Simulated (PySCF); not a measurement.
C4H6BF: geometry relaxation

System: C4H6BF, SMILES C=C=CCBF.
Method: PBE0-D3(BJ)/def2-SVP geometry optimisation, gas phase (PySCF 2.14.0).

It belongs to a series of runs on one base structure; here: constitutional isomer.

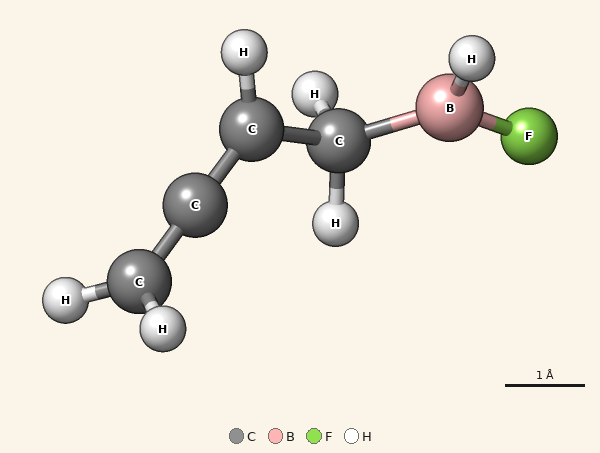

Fig. 1: The structure as given in the input (ball-and-stick view, seen at a tilt).

**The input**
```
{"job": {"xc": "PBE0", "basis": "def2-SVP", "d3": "d3bj", "grid": 1, "shake": 0.01, "kind": "geom"}, "charge": 0, "multiplicity": 1}
C     -2.560090     0.112090     0.611540
C     -1.439410     0.068740     0.007680
C     -0.299940    -0.005730    -0.585000
C      0.994670    -0.552340     0.068370
B      2.179500     0.437660     0.133470
F      3.193140     0.134610     0.919920
H     -2.864940     1.000370     1.181810
H     -3.284120    -0.659170     0.543870
H     -0.166490     0.358740    -1.572490
H      1.290760    -1.428400    -0.497450
H      0.708590    -0.942430     1.074050
H      2.288020     1.447580    -0.453500
```

The first line tells a small driver script what to run in PySCF; the rest is the geometry in Å.

Launched with:
```bash
OMP_NUM_THREADS=1 python <driver script> task.json out
```

**Output**
```
step   0  E = -280.18299250  max force = 0.047769
step   1  E = -280.19074941  max force = 0.005705
step   2  E = -280.19090645  max force = 0.002255
step   3  E = -280.19093906  max force = 0.002667
step   4  E = -280.19098434  max force = 0.000391
step   5  E = -280.19098518  max force = 0.000537
step   6  E = -280.19099113  max force = 0.000205
optimisation converged
```

**Trajectory as extended XYZ (Å, eV, eV/Å), 7 frames, from step=0 to step=6**
```
12
Properties=species:S:1:pos:R:3:forces:R:3 step=0 energy=-7624.16756
C    -2.5601    0.1121    0.6115   -1.5638   1.3474   1.2752
C    -1.4394    0.0687    0.0077    0.8731  -0.1243  -0.5678
C    -0.2999   -0.0057   -0.5850    2.4564  -0.6798   0.8705
C     0.9947   -0.5523    0.0684   -2.2273   0.3644   0.3148
B     2.1795    0.4377    0.1335    0.1259  -0.4880   0.5096
F     3.1931    0.1346    0.9199    0.3819  -0.1219   0.2670
H    -2.8649    1.0004    1.1818    0.0715  -0.0542   0.0242
H    -3.2841   -0.6592    0.5439   -0.8559  -1.1002  -0.0769
H    -0.1665    0.3587   -1.5725   -0.0823   0.5091  -1.3357
H     1.2908   -1.4284   -0.4975    0.4301  -0.6353  -0.4005
H     0.7086   -0.9424    1.0740    0.4405   0.1575  -0.2686
H     2.2880    1.4476   -0.4535   -0.0501   0.8253  -0.6118
12
Properties=species:S:1:pos:R:3:forces:R:3 step=1 energy=-7624.37864
C    -2.6369   -0.1381    0.8866   -0.0166  -0.2698  -0.1591
C    -1.4907   -0.2059    0.2561   -0.0490   0.0359   0.0768
C    -0.3313   -0.2827   -0.3502   -0.0079  -0.0269  -0.2934
C     0.8970   -0.9300    0.2217    0.2402   0.0438  -0.0415
B     2.1631    0.0041    0.2908   -0.1859   0.0234  -0.1066
F     3.1859   -0.3398    1.0566    0.0141  -0.0467   0.0221
H    -2.8840    0.7054    1.5336   -0.0380   0.1150   0.0790
H    -3.3890   -0.9363    0.7836    0.1187   0.1584   0.0137
H    -0.2467    0.1431   -1.3679   -0.0328  -0.0569   0.2586
H     1.1976   -1.8008   -0.4055   -0.0117   0.1314   0.0312
H     0.7055   -1.3558    1.2173   -0.0483  -0.0431   0.0932
H     2.2762    1.0369   -0.3403    0.0172  -0.0646   0.0258
12
Properties=species:S:1:pos:R:3:forces:R:3 step=2 energy=-7624.38292
C    -2.6448   -0.1368    0.8805   -0.0089  -0.0055  -0.0275
C    -1.4936   -0.2138    0.2626    0.0402  -0.0162   0.0745
C    -0.3318   -0.2963   -0.3381   -0.0149  -0.0276  -0.1159
C     0.9071   -0.9305    0.2266   -0.0797   0.0638   0.0430
B     2.1596    0.0116    0.2852   -0.0718  -0.1160   0.0073
F     3.1788   -0.3572    1.0452    0.0987   0.0644   0.0126
H    -2.8914    0.7151    1.5240   -0.0043  -0.0059  -0.0044
H    -3.4027   -0.9209    0.7686    0.0041   0.0214   0.0051
H    -0.2494    0.1398   -1.3439   -0.0084   0.0123   0.0183
H     1.2149   -1.7880   -0.4089    0.0177   0.0266  -0.0145
H     0.7227   -1.3655    1.2235    0.0042   0.0049  -0.0202
H     2.2772    1.0428   -0.3428    0.0231  -0.0222   0.0217
12
Properties=species:S:1:pos:R:3:forces:R:3 step=3 energy=-7624.38380
C    -2.6416   -0.1355    0.8769    0.0097   0.1289   0.0437
C    -1.4906   -0.2172    0.2608    0.0197  -0.0014   0.0095
C    -0.3321   -0.3003   -0.3459    0.0053  -0.0231   0.1062
C     0.9028   -0.9334    0.2292   -0.0501  -0.0192   0.1372
B     2.1561    0.0015    0.2957    0.0571   0.0708  -0.0449
F     3.1913   -0.3398    1.0489   -0.0409  -0.0507   0.0208
H    -2.8836    0.7187    1.5227    0.0142  -0.0613  -0.0418
H    -3.4049   -0.9094    0.7614   -0.0612  -0.0645  -0.0006
H    -0.2482    0.1460   -1.3429    0.0139   0.0358  -0.0993
H     1.2179   -1.7834   -0.4095    0.0354  -0.0540  -0.0343
H     0.7094   -1.3736    1.2234    0.0012   0.0016  -0.0678
H     2.2704    1.0268   -0.3383   -0.0043   0.0371  -0.0288
12
Properties=species:S:1:pos:R:3:forces:R:3 step=4 energy=-7624.38503
C    -2.6425   -0.1349    0.8775    0.0024   0.0139  -0.0075
C    -1.4907   -0.2155    0.2619   -0.0004   0.0067   0.0066
C    -0.3321   -0.2979   -0.3452   -0.0036  -0.0146   0.0186
C     0.9026   -0.9314    0.2296   -0.0131   0.0199   0.0201
B     2.1580    0.0042    0.2928    0.0028  -0.0054  -0.0034
F     3.1843   -0.3488    1.0527    0.0023  -0.0006   0.0060
H    -2.8866    0.7173    1.5215    0.0000  -0.0033  -0.0011
H    -3.4043   -0.9140    0.7651   -0.0081  -0.0073  -0.0009
H    -0.2484    0.1457   -1.3465    0.0007   0.0031  -0.0090
H     1.2182   -1.7842   -0.4082    0.0148  -0.0046  -0.0128
H     0.7099   -1.3706    1.2224   -0.0016  -0.0072  -0.0109
H     2.2782    1.0306   -0.3411    0.0038  -0.0006  -0.0058
12
Properties=species:S:1:pos:R:3:forces:R:3 step=5 energy=-7624.38506
C    -2.6482   -0.1312    0.8734   -0.0031  -0.0089  -0.0103
C    -1.4928   -0.2146    0.2646    0.0203  -0.0097   0.0224
C    -0.3320   -0.2993   -0.3381    0.0054   0.0063  -0.0276
C     0.9049   -0.9328    0.2322   -0.0212   0.0119   0.0188
B     2.1610    0.0025    0.2932   -0.0011   0.0011   0.0003
F     3.1891   -0.3508    1.0507   -0.0046  -0.0012   0.0015
H    -2.8942    0.7209    1.5165   -0.0013   0.0068   0.0032
H    -3.4109   -0.9095    0.7575    0.0033   0.0046  -0.0021
H    -0.2475    0.1456   -1.3392   -0.0019  -0.0005  -0.0002
H     1.2216   -1.7828   -0.4098    0.0013   0.0072  -0.0062
H     0.7150   -1.3764    1.2231    0.0008  -0.0111   0.0038
H     2.2807    1.0286   -0.3417    0.0022  -0.0065  -0.0036
12
Properties=species:S:1:pos:R:3:forces:R:3 step=6 energy=-7624.38522
C    -2.6488   -0.1290    0.8703   -0.0043  -0.0105  -0.0025
C    -1.4918   -0.2134    0.2647    0.0024  -0.0004   0.0024
C    -0.3314   -0.2983   -0.3386    0.0009   0.0082  -0.0106
C     0.9035   -0.9322    0.2346   -0.0048   0.0040  -0.0041
B     2.1614    0.0003    0.2960    0.0042  -0.0090   0.0089
F     3.1862   -0.3550    1.0572   -0.0042   0.0065   0.0009
H    -2.8957    0.7230    1.5132    0.0001   0.0054   0.0018
H    -3.4118   -0.9069    0.7530    0.0062   0.0059  -0.0025
H    -0.2460    0.1474   -1.3395   -0.0009  -0.0047   0.0054
H     1.2229   -1.7803   -0.4091   -0.0030   0.0076  -0.0018
H     0.7112   -1.3786    1.2237    0.0024  -0.0062   0.0033
H     2.2869    1.0232   -0.3431    0.0011  -0.0068  -0.0013
```

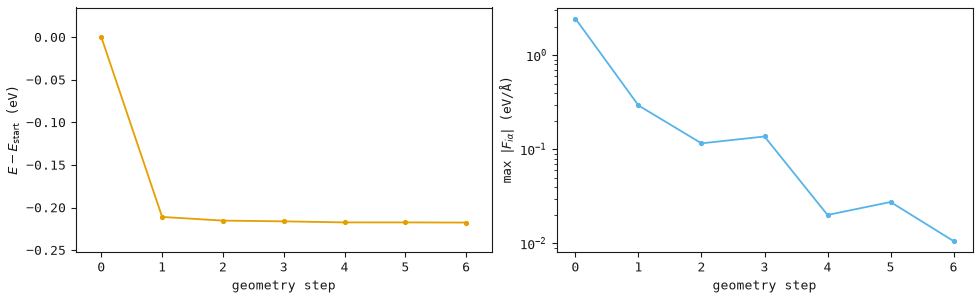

Fig. 2: Progress of the relaxation, step by step (steps are counted from 0).

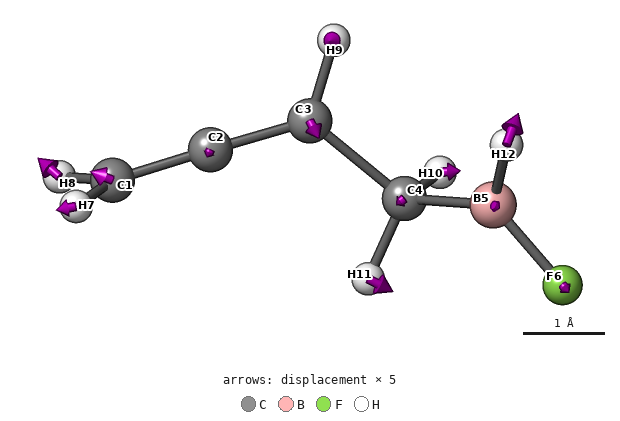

Fig. 3: The starting structure with the displacements as pink arrows, magnified 5 times (ball-and-stick view, seen at a tilt). The two geometries are laid on each other by the best rigid fit. The energy falls by 0.218 eV in 6 geometry steps. Largest force component: 2.5 eV/Å at the start, 0.011 eV/Å at the end. H12 moves most after the best rigid fit: 0.096 Å. By element the largest moves are H 0.096 Å, C 0.063 Å, F 0.028 Å, B 0.023 Å. Among the contacts that change: C3–C4 1.550 → 1.502 Å, B5–H12 1.173 → 1.213 Å, C1–H8 1.060 → 1.096 Å, C1–C2 1.274 → 1.309 Å. Among the angles that change: B5–C4–H10 109.3° → 104.2°, C3–C4–H11 106.8° → 111.7°, C2–C3–H9 121.3° → 117.5°. (Atoms are counted from 1 in the order of the input.)

**Summary**

- outcome: converged
- total energy: −280.190991 hartree
- dipole moment: 0.80 D
- point group: C1
- hardware: 1 CPU thread, shared host
- wall time: 35 s
- peak memory: 0.46 GiB

Hardware used: one thread of Intel Xeon Platinum 8259CL. The machine was shared with other jobs.
